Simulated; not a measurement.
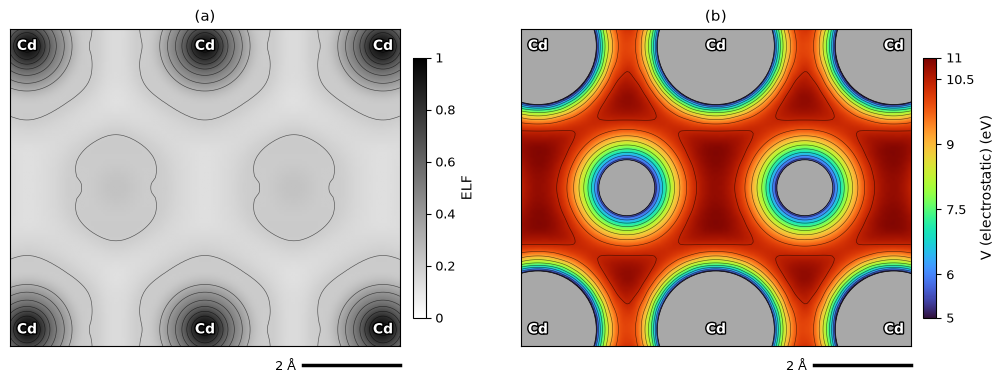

Figure 1: Cd. (a) ELF; (b) electrostatic potential (local pseudopotential plus Hartree) felt by an electron on the (100) plane of the conventional cell. Grey discs cover the atomic cores in the potential map.

Space group P6₃/mmc; built by placing these elements on a known structure type; computed pressure about −4 GPa in this cell.

Method: DFT, PAW plane waves, PBE.

> What do the fields say about this system?

The section cuts through Cd sites.
Cd–Cd (3.69 Å): the ELF is about 0.15 at the midpoint; no shared electron pair shows on this line.
The features right at Cd lie inside the PAW spheres, where the map follows smoothed inner orbitals and isn't to be read closely.
Outside the cores the potential energy rises away from the atoms and is highest about 2.2 Å from the nearest atoms; its zero is arbitrary.

The run behind this (2 atoms in its input) took 6.9 s of wall time on 2 threads of Intel Xeon 6975P-C (Granite Rapids), with a peak memory of 0.48 GiB. The host was shared with other jobs. The program was a development build.
